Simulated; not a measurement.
C₆H₅O₂ (ohin) (doublet)

Input file:

```
crystal:
  periodic: [false, false, false]
  atoms:
    - { symbol: O, position_ang: [-2.24733, -1.44743, -0.22279] }
    - { symbol: C, position_ang: [-1.14933, -0.64614, -0.10843] }
    - { symbol: C, position_ang: [-1.27008, 0.73961, -0.03465] }
    - { symbol: C, position_ang: [-0.12018, 1.52388, 0.08191] }
    - { symbol: C, position_ang: [1.13911, 0.92109, 0.12391] }
    - { symbol: C, position_ang: [1.23706, -0.46638, 0.04863] }
    - { symbol: O, position_ang: [2.44774, -1.09376, 0.08621] }
    - { symbol: C, position_ang: [0.09907, -1.25616, -0.06752] }
    - { symbol: H, position_ang: [-2.24178, 1.22214, -0.06604] }
    - { symbol: H, position_ang: [-0.20552, 2.60602, 0.14007] }
    - { symbol: H, position_ang: [2.02367, 1.54344, 0.21469] }
    - { symbol: H, position_ang: [2.30381, -2.05162, 0.02125] }
    - { symbol: H, position_ang: [0.18427, -2.33653, -0.12559] }
magnetization:
  spin_polarized: true
  initial_magnetization: 1
basis:
  gaussian: { orbitals: def2-TZVPD }
hamiltonian:
  xc: pbe0
relax:
  f_tol: 0.004
  max_steps: 80
output:
  orbitals: {}
```

Run with:

```sh
dft run input.yaml --threads 8 --pin off --max-ram 24576MiB --backend cpu --events-out ev --progress --plain --runs-dir out
```

The fields are those of the relaxed geometry.

⟨S²⟩ = 0.80, above the pure value of 0.75.

These are results of an electronic-structure code, DFT PBE0, Gaussian basis def2-TZVPD, not measurements.

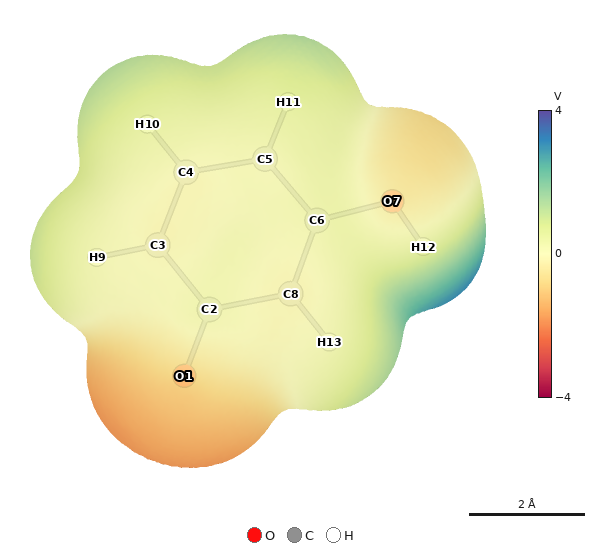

Figure 1. The electrostatic potential painted on the density surface at 0.002 e/bohr³, seen across its widest extent; red is negative and blue positive.

Describe the electrostatic potential map.

The most negative region (about −1.8 V) lies over O1, the most positive (about +3.0 V) over H12. O1 is the likeliest acceptor of a hydrogen bond.

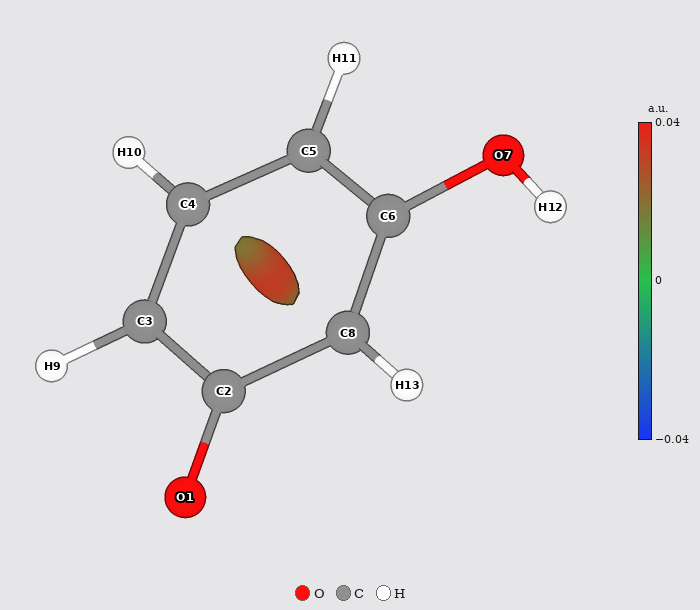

Figure 2. Non-covalent interaction (NCI) plot: the surface where the reduced density gradient is 0.5, for densities under 0.05 a.u., coloured by sign(λ₂)ρ; seen at a tilt.

Identify the weak interactions.

Inside the ring or cage of C2, C3, C4, C5, C6 and C8: steric crowding (red).

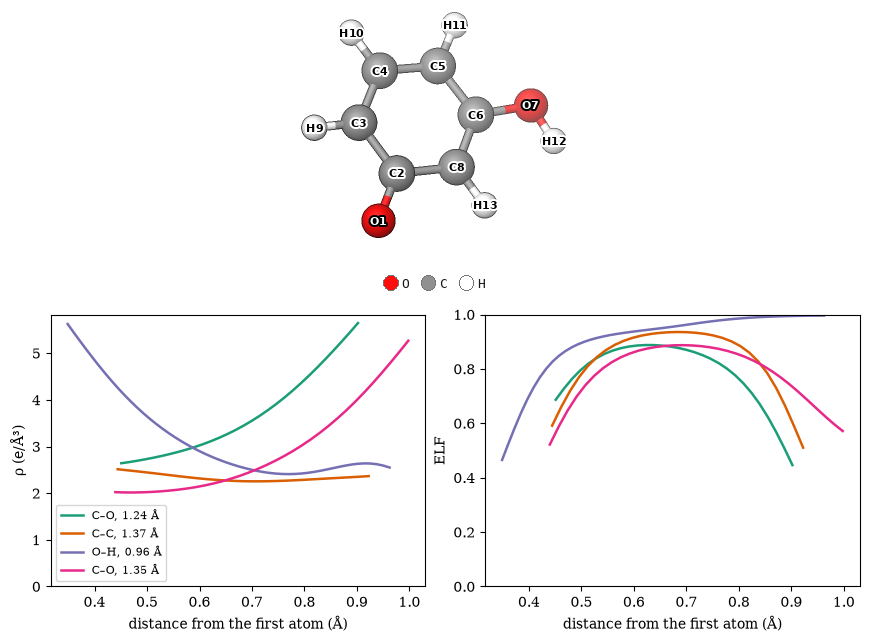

Figure 3. Electron density and electron localisation function along straight lines between neighbouring atoms. The curves leave out the atomic cores. The structure is drawn too.

Compare the contacts.

C–O (1.24 Å): ρ is about 3.1 e/Å³ halfway; the ELF peaks at about 0.90 between the atoms; a shared but strongly polarised pair.
C–C (1.37 Å): ρ is about 2.3 e/Å³ halfway; the ELF peaks at about 0.95 between the atoms; localised, covalent bonding.
O–H (0.96 Å): the density is about 3.8 e/Å³ at the midpoint; the ELF climbs to about 1 towards the hydrogen, as it does in any bond to H (a covalent bond by its length).
C–O (1.35 Å): ρ at the midpoint is about 2.4 e/Å³, with its minimum of 2 e/Å³ about 0.5 Å from C; the ELF peaks at about 0.90 between the atoms; a polar covalent bond.

Cost: the PBE0 relaxation behind this (13 atoms in its input) took 2.1 min of wall time on 8 threads of Intel Xeon 6975P-C (Granite Rapids), with a peak memory of 2.2 GiB. The host was shared, so the time is rough. The program was a development build.
